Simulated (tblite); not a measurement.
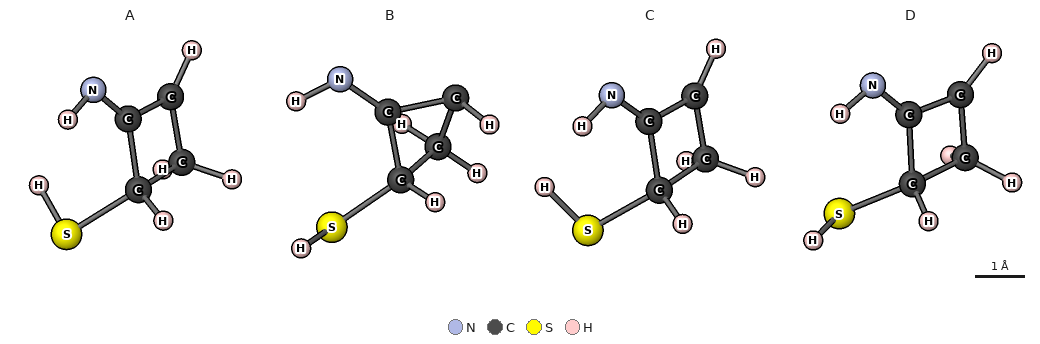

4 geometries from one relaxation of C4H6NS (multiplicity 2), in shuffled order. A ball-and-stick model, seen at a tilt.

All numbers below come from GFN2-xTB geometry optimisation, gas phase in tblite. 

Order the frames from highest to lowest energy.

Answer. B, D, C, A. They are steps 0, 41, 101, 133, at +183.2 kJ/mol, +9.28 kJ/mol, +5.36 kJ/mol relative to the last. Over 133 geometry steps the energy falls by 183.2 kJ/mol. The largest moves after the best rigid fit, 2.12 Å, are those of H atoms. Largest moves by element: H 2.12 Å, N 0.68 Å, C 0.61 Å, S 0.27 Å. Near-neighbour distances that change, for instance: H–S 1.424 → 1.333 Å, C–C 1.489 → 1.403 Å, C–H 1.137 → 1.072 Å, C–C 1.551 → 1.487 Å. Bond angles that change, for instance: C–C–H 107.1° → 133.0°, C–C–H 106.7° → 132.2°, C–C–C 82.4° → 94.4°. Groups turn about C–S by about 115°. Cost: 0.68 s on 1 thread of Arm Neoverse V1 (shared host).
